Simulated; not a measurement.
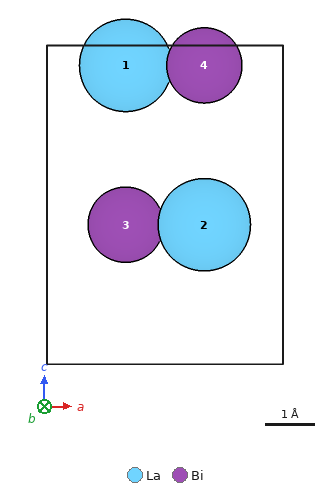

**Figure 1.** The starting structure (spheres-only view of the cell of the calculation, along the b axis; atoms are numbered from 1 in the order of the input). An atom can appear more than once, as a periodic image.

# Run report: LaBi, molecular dynamics (part 1 of 2)

The run: molecular dynamics of LaBi (P6₃/mmc, 4 atoms in the cell). Method and program: DFT, r2SCAN, plane waves, PAW.

The structure was built on a prototype by a generator. The run did not end well. The geometry comes from this level: r2SCAN. It belongs to a series of runs on one base structure; here: npt_langevin at 1300 K. Figures and captions count atoms from 1; the log counts them from 0 in places.

The input:
```yaml
crystal:
  lattice:
    - [5.6396865445, 0.0, 0.0]
    - [-2.8198432723, 4.8841118169, 0.0]
    - [0.0, 0.0, 6.5939480285]
  atoms:
    - { symbol: La, position: [0.3333333333, 0.6666666667, -0.0625] }
    - { symbol: La, position: [0.6666666667, 0.3333333333, 0.4375] }
    - { symbol: Bi, position: [0.3333333333, 0.6666666667, 0.4375] }
    - { symbol: Bi, position: [0.6666666667, 0.3333333333, 0.9375] }
kpoints:
  mp_grid: { grid: [6, 6, 2] }
hamiltonian:
  xc: r2scan
scf:
  occupations: { method: fermi_dirac, width: 0.112 }
md:
  ensemble: npt_langevin
  temperature: 1300
  timestep: 3.0
  n_steps: 40
  initial_velocities: maxwell_boltzmann
  seed: 5772
```

Hardware: 4 threads of Arm Neoverse V2, 24 GiB of memory available, shared host.

Launched with:
```bash
dft run input.yaml --threads 4 --pin off --max-ram 3686MiB --backend cpu --events-out ev --progress --plain --runs-dir out
```

Log:
```
Warning: md: disabling space-group detection — thermal motion breaks the input geometry's symmetry, so no spatial operation reduces the k-mesh or symmetrises the density; time reversal is kept, so that k and −k are solved as one point where they differ and the mesh holds both, and exact exchange and, on two spinor components, a DFT+U term hold to it where the run has them: on two components no moment then forms, and a state that bears one, which a typed moment (crystal.atoms[].spin; refused beside efield: under a hybrid functional) reaches, can lie lower, under hf by electronvolts; crystal.symmetry.detect: false (a key that needs symmetry detection or time reversal refuses this as the deck is read) with time_reversal: false beside it drops time reversal too
Engine: dft, aarch64-unknown-linux-gnu
Pseudopotentials: kind: paw
Pseudopotential: La, paw, valence charge 11, recommended cutoff 500 eV (meta_gga), La.paw
Pseudopotential: Bi, paw, valence charge 15, recommended cutoff 500 eV (meta_gga), Bi.paw
Functional definition: r2SCAN
  parameter k0 = 0.174
  parameter k1 = 0.065
  parameter a1 = 4.9479
  exchange = r2scan_x(k0 = k0, k1 = k1, a1 = a1)
  correlation = r2scan_c
Crystal: 4 atoms, lattice volume = 181.629 Å³
Basis set: ecut = 500 eV (smoothed over ±3.0 %; plane waves to 520.2 eV, density to 2080.8 eV), 4885 PW (Γ), exchange–correlation on 180×180×200 points (64 copies of the dense FFT grid, shifted against one another)
Bands: 32, of which v1, the nominal top of the filled ones, is band 26 counted from 1 (25 counted from 0)
Symmetry: 1 space group operations
k-points: 40 of 72 (time reversal used)
Non-local potential: La, projectors of the file, l = 0: 3, l = 1: 2, l = 2: 2, l = 3: 3
Non-local potential: Bi, projectors of the file, l = 0: 2, l = 1: 2, l = 2: 2, l = 3: 2
PAW form: soft (Blöchl's): semilocal exchange-correlation on the pseudo side does not see the compensation charge
PAW frozen core: La, regenerated for the run's functional (the file was generated under x = pbe(κ = 0.804, μ = 0.2195149727645171), c = pbe(β = 0.06672455060314922))
PAW frozen core: Bi, regenerated for the run's functional (the file was generated under x = pbe(κ = 0.804, μ = 0.2195149727645171), c = pbe(β = 0.06672455060314922))
PAW one-centre angular grid: La, 974 points (default); XC on 160 Gauss nodes
PAW one-centre angular grid: Bi, 590 points (default); XC on 160 Gauss nodes
Initial density: superposition of atomic densities (neutral atoms: chi_scale 0, normalization atom), corrected by the library's trained network
Initial wavefunctions: pseudopotential atomic-orbital guess
Functional: x = r2scan, c = r2scan; τ floored in thin density (d = 2e-4 eV/Å³)
SCF iter   1: F=—  HF=-37355.498870 eV  |F-HF|=—  |Δ(HF+E_count)|=         —  Δρ=7.13e-3  dr2=1.87e-1  dr2_τ=1.14e-2  ethr=1.77e-3  ⟨swp⟩=7.6  Hψ=6241  notcnv=0
preconditioner: auto → Resta (q_TF=auto, 2.215 Å⁻¹)  ε∞=4.7  [insulator: Δε(μ)=0.377 eV  Ē_g=5.747 eV  σ=0.112 eV  W_gap=0.57  n_scr=22 (ndim 8)  ℏωp=11.0 eV  f_vac=0.114  D(μ)=0.39/eV (n_scr^D=0)  ε∞_Penn≈4.7]
SCF iter   2: F=—  HF=-37355.535283 eV  |F-HF|=—  |Δ(HF+E_count)|=   3.64e-2  Δρ=2.88e-3  dr2=3.25e-2  dr2_τ=1.44e-3  ethr=3.59e-4  ⟨swp⟩=5.4  Hψ=3387  notcnv=0
preconditioner: auto → Kerker (q_TF=auto, 2.215 Å⁻¹)  [metal: Δε(μ)=0.345 eV  Ē_g=5.497 eV  σ=0.112 eV  W_gap=0.50  n_scr=22 (ndim 8)  ℏωp=11.0 eV  f_vac=0.113  D(μ)=0.38/eV (n_scr^D=0)]
SCF iter   3: F=—  HF=-37355.531638 eV  |F-HF|=—  |Δ(HF+E_count)|=   3.64e-3  Δρ=9.02e-4  dr2=2.57e-3  dr2_τ=6.86e-5  ethr=6.24e-5  ⟨swp⟩=4.0  Hψ=2694  notcnv=0
SCF iter   4: F=—  HF=-37355.532370 eV  |F-HF|=—  |Δ(HF+E_count)|=   7.31e-4  Δρ=3.39e-4  dr2=7.96e-4  dr2_τ=8.63e-6  ethr=4.94e-6  ⟨swp⟩=2.5  Hψ=2459  notcnv=0
SCF iter   5: F=—  HF=-37355.532364 eV  |F-HF|=—  |Δ(HF+E_count)|=   5.44e-6  Δρ=1.42e-4  dr2=1.11e-4  dr2_τ=4.84e-7  ethr=1.53e-6  ⟨swp⟩=2.0  Hψ=1945  notcnv=0
SCF iter   6: F=—  HF=-37355.532375 eV  |F-HF|=—  |Δ(HF+E_count)|=   1.06e-5  Δρ=6.47e-5  dr2=1.78e-5  dr2_τ=1.27e-7  ethr=2.13e-7  ⟨swp⟩=2.0  Hψ=1629  notcnv=0
SCF iter   7: F=—  HF=-37355.532375 eV  |F-HF|=—  |Δ(HF+E_count)|=   3.90e-7  Δρ=1.93e-5  dr2=8.28e-7  dr2_τ=1.37e-8  ethr=3.42e-8  ⟨swp⟩=2.0  Hψ=2063  notcnv=0
SCF iter   8: F=—  HF=-37355.532236 eV  |F-HF|=—  |Δ(HF+E_count)|=   1.39e-4  Δρ=6.24e-6  dr2=8.08e-8  dr2_τ=1.76e-9  ethr=1.59e-9  ⟨swp⟩=2.1  Hψ=2316  notcnv=0
SCF iter   9: F=—  HF=-37355.532236 eV  |F-HF|=—  |Δ(HF+E_count)|=   5.87e-8  Δρ=3.23e-6  dr2=4.13e-8  dr2_τ=3.50e-10  ethr=1.55e-10  ⟨swp⟩=2.1  Hψ=2353  notcnv=0
SCF iter  10: F=-37355.532236 eV  HF=-37355.532236 eV  |F-HF|=4.66e-10  |Δ(HF+E_count)|=   3.70e-9  Δρ=5.96e-7  dr2=1.41e-9  dr2_τ=9.82e-12  ethr=7.69e-12  ⟨swp⟩=4.0  Hψ=6157  notcnv=0
SCF 1 converged in 10 iterations: F = -37355.532236 eV  dr2 = 1.41e-9
  greatest PAW one-centre occupation: 0.984 electrons in one spin orbital (limit 2), on the Bi atom at site 3 (counted from 0), in its partial waves of l = 2
md step     0: t =     0.00 fs  T =   975.0 K  F+E_penalty+E_count = -37355.53223599 eV  E_kin = 0.504114 eV  conserved = -37355.61087421 eV  P_inst = 0.4112 GPa  V = 181.6294 Å³  selection 1  (10 SCF iters)
Crystal: 4 atoms, lattice volume = 181.585 Å³
Initial density: handed on by an earlier stage of this run
Initial wavefunctions: those handed on with the density
iter 1 solved again at ethr=1.18e-6 eV; its pass at ethr=3.10e-3 eV (dr2=6.16e-4 eV) is discarded
SCF iter   1: F=—  HF=-37355.522454 eV  |F-HF|=—  |Δ(HF+E_count)|=         —  Δρ=5.45e-4  dr2=7.14e-4  dr2_τ=8.69e-3  ethr=1.18e-6  ⟨swp⟩=4.0  Hψ=10951  notcnv=0
preconditioner: auto → Kerker (q_TF=auto, 2.215 Å⁻¹)  [metal: Δε(μ)=0.333 eV  Ē_g=5.366 eV  σ=0.112 eV  W_gap=0.47  n_scr=22 (ndim 8)  ℏωp=11.0 eV  f_vac=0.106  D(μ)=0.39/eV (n_scr^D=0)]
SCF iter   2: F=—  HF=-37355.531097 eV  |F-HF|=—  |Δ(HF+E_count)|=   8.64e-3  Δρ=3.89e-4  dr2=3.39e-4  dr2_τ=5.59e-6  ethr=1.18e-6  ⟨swp⟩=2.4  Hψ=2342  notcnv=0
SCF iter   3: F=—  HF=-37355.531058 eV  |F-HF|=—  |Δ(HF+E_count)|=   3.93e-5  Δρ=1.09e-4  dr2=4.47e-5  dr2_τ=1.75e-6  ethr=6.53e-7  ⟨swp⟩=2.2  Hψ=2246  notcnv=0
SCF iter   4: F=—  HF=-37355.531064 eV  |F-HF|=—  |Δ(HF+E_count)|=   6.00e-6  Δρ=5.81e-5  dr2=1.18e-5  dr2_τ=1.58e-7  ethr=8.60e-8  ⟨swp⟩=2.1  Hψ=1772  notcnv=0
SCF iter   5: F=—  HF=-37355.531070 eV  |F-HF|=—  |Δ(HF+E_count)|=   6.15e-6  Δρ=1.37e-5  dr2=8.56e-7  dr2_τ=6.88e-9  ethr=2.26e-8  ⟨swp⟩=2.1  Hψ=2249  notcnv=0
SCF iter   6: F=—  HF=-37355.530930 eV  |F-HF|=—  |Δ(HF+E_count)|=   1.40e-4  Δρ=5.64e-6  dr2=1.65e-7  dr2_τ=9.13e-10  ethr=1.65e-9  ⟨swp⟩=2.0  Hψ=2238  notcnv=0
SCF iter   7: F=—  HF=-37355.530930 eV  |F-HF|=—  |Δ(HF+E_count)|=   3.65e-8  Δρ=3.32e-6  dr2=3.08e-8  dr2_τ=4.44e-10  ethr=3.16e-10  ⟨swp⟩=2.0  Hψ=1686  notcnv=0
SCF iter   8: F=-37355.530930 eV  HF=-37355.530930 eV  |F-HF|=1.24e-9  |Δ(HF+E_count)|=   1.14e-8  Δρ=8.61e-7  dr2=2.42e-9  dr2_τ=2.98e-11  ethr=7.69e-12  ⟨swp⟩=3.5  Hψ=6008  notcnv=0
SCF 2 converged in 8 iterations: F = -37355.530930 eV  dr2 = 2.42e-9
  greatest PAW one-centre occupation: 0.984 electrons in one spin orbital (limit 2), on the Bi atom at site 2 (counted from 0), in its partial waves of l = 2
md step     1: t =     3.00 fs  T =  1029.7 K  F+E_penalty+E_count = -37355.53092994 eV  E_kin = 0.532380 eV  conserved = -37355.61089190 eV  P_inst = 0.4405 GPa  V = 181.5846 Å³  selection 1  (8 SCF iters)
[... from here on the SCF iterations and repeated set-up lines of each step are left out, up to the last step ...]
SCF 3 converged in 8 iterations: F = -37355.527497 eV  dr2 = 1.78e-9
md step     2: t =     6.00 fs  T =   688.2 K  F+E_penalty+E_count = -37355.52749738 eV  E_kin = 0.355843 eV  conserved = -37355.61077840 eV  P_inst = 0.3709 GPa  V = 181.4637 Å³  selection 1  (8 SCF iters)
SCF 4 converged in 8 iterations: F = -37355.522489 eV  dr2 = 1.39e-9
md step     3: t =     9.00 fs  T =   861.5 K  F+E_penalty+E_count = -37355.52248940 eV  E_kin = 0.445430 eV  conserved = -37355.61081335 eV  P_inst = 0.4675 GPa  V = 181.3151 Å³  selection 1  (8 SCF iters)
SCF 5 converged in 8 iterations: F = -37355.515734 eV  dr2 = 1.43e-9
md step     4: t =    12.00 fs  T =   859.9 K  F+E_penalty+E_count = -37355.51573408 eV  E_kin = 0.444599 eV  conserved = -37355.61081409 eV  P_inst = 0.4989 GPa  V = 181.2436 Å³  selection 1  (8 SCF iters)
SCF 6 converged in 7 iterations: F = -37355.507140 eV  dr2 = 1.02e-9
md step     5: t =    15.00 fs  T =   972.2 K  F+E_penalty+E_count = -37355.50714031 eV  E_kin = 0.502687 eV  conserved = -37355.61085286 eV  P_inst = 0.5827 GPa  V = 181.1150 Å³  selection 1  (7 SCF iters)
SCF 7 converged in 7 iterations: F = -37355.495550 eV  dr2 = 8.29e-10
md step     6: t =    18.00 fs  T =  1226.9 K  F+E_penalty+E_count = -37355.49554974 eV  E_kin = 0.634332 eV  conserved = -37355.61093788 eV  P_inst = 0.7472 GPa  V = 180.8523 Å³  selection 1  (7 SCF iters)
SCF 8 converged in 7 iterations: F = -37355.481467 eV  dr2 = 4.86e-10
md step     7: t =    21.00 fs  T =  1067.3 K  F+E_penalty+E_count = -37355.48146714 eV  E_kin = 0.551853 eV  conserved = -37355.61088527 eV  P_inst = 0.7900 GPa  V = 180.6004 Å³  selection 1  (7 SCF iters)
SCF 9 converged in 6 iterations: F = -37355.466821 eV  dr2 = 4.35e-10
md step     8: t =    24.00 fs  T =  1005.5 K  F+E_penalty+E_count = -37355.46682133 eV  E_kin = 0.519899 eV  conserved = -37355.61081714 eV  P_inst = 0.8459 GPa  V = 180.4330 Å³  selection 1  (6 SCF iters)
SCF 10 converged in 6 iterations: F = -37355.451888 eV  dr2 = 1.21e-9
md step     9: t =    27.00 fs  T =   889.6 K  F+E_penalty+E_count = -37355.45188830 eV  E_kin = 0.459969 eV  conserved = -37355.61078465 eV  P_inst = 0.8758 GPa  V = 180.3093 Å³  selection 1  (6 SCF iters)
SCF 11 converged in 7 iterations: F = -37355.436050 eV  dr2 = 3.11e-9
md step    10: t =    30.00 fs  T =   895.2 K  F+E_penalty+E_count = -37355.43605006 eV  E_kin = 0.462834 eV  conserved = -37355.61077791 eV  P_inst = 0.9466 GPa  V = 180.1783 Å³  selection 1  (7 SCF iters)
SCF 12 converged in 5 iterations: F = -37355.418543 eV  dr2 = 3.36e-9
md step    11: t =    33.00 fs  T =   936.9 K  F+E_penalty+E_count = -37355.41854323 eV  E_kin = 0.484414 eV  conserved = -37355.61078915 eV  P_inst = 1.0253 GPa  V = 180.0822 Å³  selection 1  (5 SCF iters)
SCF 13 converged in 6 iterations: F = -37355.400314 eV  dr2 = 6.33e-10
md step    12: t =    36.00 fs  T =   856.9 K  F+E_penalty+E_count = -37355.40031390 eV  E_kin = 0.443062 eV  conserved = -37355.61077091 eV  P_inst = 1.0561 GPa  V = 180.0462 Å³  selection 1  (6 SCF iters)
SCF 14 converged in 6 iterations: F = -37355.381379 eV  dr2 = 8.00e-10
md step    13: t =    39.00 fs  T =   784.7 K  F+E_penalty+E_count = -37355.38137921 eV  E_kin = 0.405739 eV  conserved = -37355.61080021 eV  P_inst = 1.0839 GPa  V = 180.0461 Å³  selection 1  (6 SCF iters)
SCF 15 converged in 6 iterations: F = -37355.359316 eV  dr2 = 5.93e-10
md step    14: t =    42.00 fs  T =   791.8 K  F+E_penalty+E_count = -37355.35931643 eV  E_kin = 0.409391 eV  conserved = -37355.61081365 eV  P_inst = 1.1484 GPa  V = 180.0235 Å³  selection 1  (6 SCF iters)
SCF 16 converged in 6 iterations: F = -37355.335981 eV  dr2 = 7.46e-10
md step    15: t =    45.00 fs  T =   688.0 K  F+E_penalty+E_count = -37355.33598091 eV  E_kin = 0.355710 eV  conserved = -37355.61077817 eV  P_inst = 1.1698 GPa  V = 180.0521 Å³  selection 1  (6 SCF iters)
SCF 17 converged in 6 iterations: F = -37355.315716 eV  dr2 = 6.96e-10
md step    16: t =    48.00 fs  T =   607.0 K  F+E_penalty+E_count = -37355.31571591 eV  E_kin = 0.313838 eV  conserved = -37355.61071883 eV  P_inst = 1.1673 GPa  V = 180.1815 Å³  selection 1  (6 SCF iters)
SCF 18 converged in 6 iterations: F = -37355.298005 eV  dr2 = 4.90e-10
md step    17: t =    51.00 fs  T =   507.8 K  F+E_penalty+E_count = -37355.29800524 eV  E_kin = 0.262555 eV  conserved = -37355.61070978 eV  P_inst = 1.1393 GPa  V = 180.3768 Å³  selection 1  (6 SCF iters)
SCF 19 converged in 6 iterations: F = -37355.281222 eV  dr2 = 1.17e-9
md step    18: t =    54.00 fs  T =   463.3 K  F+E_penalty+E_count = -37355.28122193 eV  E_kin = 0.239536 eV  conserved = -37355.61066848 eV  P_inst = 1.1376 GPa  V = 180.5219 Å³  selection 1  (6 SCF iters)
SCF 20 converged in 6 iterations: F = -37355.261834 eV  dr2 = 4.87e-10
md step    19: t =    57.00 fs  T =   772.6 K  F+E_penalty+E_count = -37355.26183387 eV  E_kin = 0.399453 eV  conserved = -37355.61074905 eV  P_inst = 1.2485 GPa  V = 180.6770 Å³  selection 1  (6 SCF iters)
SCF 21 converged in 7 iterations: F = -37355.242134 eV  dr2 = 3.34e-9
md step    20: t =    60.00 fs  T =   680.6 K  F+E_penalty+E_count = -37355.24213362 eV  E_kin = 0.351890 eV  conserved = -37355.61064610 eV  P_inst = 1.1981 GPa  V = 181.0077 Å³  selection 1  (7 SCF iters)
SCF 22 converged in 6 iterations: F = -37355.226780 eV  dr2 = 9.70e-10
md step    21: t =    63.00 fs  T =   711.4 K  F+E_penalty+E_count = -37355.22678032 eV  E_kin = 0.367799 eV  conserved = -37355.61065130 eV  P_inst = 1.1607 GPa  V = 181.3930 Å³  selection 1  (6 SCF iters)
SCF 23 converged in 6 iterations: F = -37355.210710 eV  dr2 = 1.29e-9
md step    22: t =    66.00 fs  T =   814.9 K  F+E_penalty+E_count = -37355.21070959 eV  E_kin = 0.421330 eV  conserved = -37355.61064327 eV  P_inst = 1.1632 GPa  V = 181.6954 Å³  selection 1  (6 SCF iters)
SCF 24 converged in 6 iterations: F = -37355.193918 eV  dr2 = 4.08e-10
md step    23: t =    69.00 fs  T =   727.7 K  F+E_penalty+E_count = -37355.19391842 eV  E_kin = 0.376236 eV  conserved = -37355.61062372 eV  P_inst = 1.1143 GPa  V = 181.9643 Å³  selection 1  (6 SCF iters)
SCF 25 converged in 5 iterations: F = -37355.175838 eV  dr2 = 3.72e-9
md step    24: t =    72.00 fs  T =   749.9 K  F+E_penalty+E_count = -37355.17583765 eV  E_kin = 0.387704 eV  conserved = -37355.61064272 eV  P_inst = 1.1230 GPa  V = 182.1298 Å³  selection 1  (5 SCF iters)
SCF 26 converged in 6 iterations: F = -37355.155035 eV  dr2 = 2.49e-9
md step    25: t =    75.00 fs  T =   719.7 K  F+E_penalty+E_count = -37355.15503544 eV  E_kin = 0.372089 eV  conserved = -37355.61070632 eV  P_inst = 1.1714 GPa  V = 182.0658 Å³  selection 1  (6 SCF iters)
SCF 27 converged in 6 iterations: F = -37355.135023 eV  dr2 = 4.03e-10
md step    26: t =    78.00 fs  T =   663.7 K  F+E_penalty+E_count = -37355.13502263 eV  E_kin = 0.343163 eV  conserved = -37355.61070882 eV  P_inst = 1.2267 GPa  V = 181.9196 Å³  selection 1  (6 SCF iters)
SCF 28 converged in 6 iterations: F = -37355.116289 eV  dr2 = 1.17e-9
md step    27: t =    81.00 fs  T =   662.8 K  F+E_penalty+E_count = -37355.11628872 eV  E_kin = 0.342717 eV  conserved = -37355.61071947 eV  P_inst = 1.2781 GPa  V = 181.8396 Å³  selection 1  (6 SCF iters)
SCF 29 converged in 6 iterations: F = -37355.099410 eV  dr2 = 1.18e-9
md step    28: t =    84.00 fs  T =   653.4 K  F+E_penalty+E_count = -37355.09940975 eV  E_kin = 0.337851 eV  conserved = -37355.61077343 eV  P_inst = 1.3024 GPa  V = 181.8406 Å³  selection 1  (6 SCF iters)
SCF 30 converged in 6 iterations: F = -37355.088845 eV  dr2 = 6.91e-10
md step    29: t =    87.00 fs  T =   660.5 K  F+E_penalty+E_count = -37355.08884540 eV  E_kin = 0.341495 eV  conserved = -37355.61086138 eV  P_inst = 1.2698 GPa  V = 182.0498 Å³  selection 1  (6 SCF iters)
SCF 31 converged in 8 iterations: F = -37355.083831 eV  dr2 = 3.63e-10
md step    30: t =    90.00 fs  T =   724.0 K  F+E_penalty+E_count = -37355.08383125 eV  E_kin = 0.374327 eV  conserved = -37355.61084723 eV  P_inst = 1.2045 GPa  V = 182.4120 Å³  selection 1  (8 SCF iters)
SCF 32 converged in 6 iterations: F = -37355.080774 eV  dr2 = 1.05e-9
md step    31: t =    93.00 fs  T =   927.6 K  F+E_penalty+E_count = -37355.08077376 eV  E_kin = 0.479593 eV  conserved = -37355.61089358 eV  P_inst = 1.1787 GPa  V = 182.7568 Å³  selection 1  (6 SCF iters)
SCF 33 converged in 6 iterations: F = -37355.080828 eV  dr2 = 7.58e-10
md step    32: t =    96.00 fs  T =   835.3 K  F+E_penalty+E_count = -37355.08082845 eV  E_kin = 0.431864 eV  conserved = -37355.61090372 eV  P_inst = 1.0434 GPa  V = 183.1581 Å³  selection 1  (6 SCF iters)
SCF 34 converged in 5 iterations: F = -37355.081211 eV  dr2 = 1.98e-9
md step    33: t =    99.00 fs  T =   686.9 K  F+E_penalty+E_count = -37355.08121075 eV  E_kin = 0.355138 eV  conserved = -37355.61081056 eV  P_inst = 0.8872 GPa  V = 183.5822 Å³  selection 1  (5 SCF iters)
SCF 35 converged in 6 iterations: F = -37355.081405 eV  dr2 = 1.02e-9
md step    34: t =   102.00 fs  T =   857.8 K  F+E_penalty+E_count = -37355.08140477 eV  E_kin = 0.443506 eV  conserved = -37355.61083496 eV  P_inst = 0.8431 GPa  V = 183.9328 Å³  selection 1  (6 SCF iters)
SCF 36 converged in 6 iterations: F = -37355.088492 eV  dr2 = 2.46e-9
```

Timing: the r2SCAN dynamics run behind this (4 atoms in its input) was stopped at its time limit after 7.6 min of wall time on 4 threads of Arm Neoverse V2. The machine was shared, and the program was a development build.
